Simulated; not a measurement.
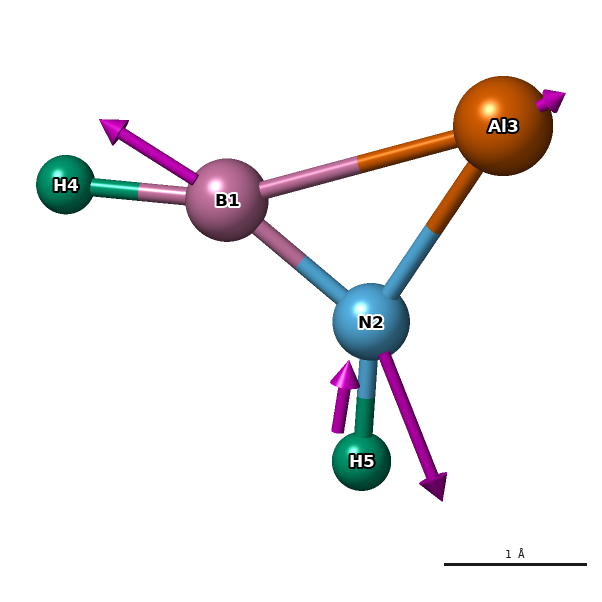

Arrows show the forces on the atoms, 0.4 Å of arrow for 1 eV/Å; forces under a tenth of the largest aren't drawn. The species is neutral and a spin doublet. Level of theory: UHF-CCSD(T) (frozen core)/def2-TZVPP.

On which atom is the force largest, and how large is it?

Answer. On N2: 2.86 eV/Å.

Which bond do the forces act along most?

Answer. B1–N2, now 1.333 Å: the forces push its atoms apart, so a first step downhill lengthens it.

List the force components in the frame of the picture (x right, y up, z towards the viewer), in eV/Å.

```csv
atom,Fx,Fy,Fz
B1,−1.71,1.08,−0.23
N2,1.04,−2.62,−0.48
Al3,0.46,0.24,0.23
H4,0.01,0.03,0.08
H5,0.20,1.27,0.40
```

Cost: the CCSD(T)/def2-TZVPP run behind this (5 atoms in its input) took 1.9 min (wall time) on 2 threads of Arm Neoverse V1. The host was shared with other jobs. The program was a development build.
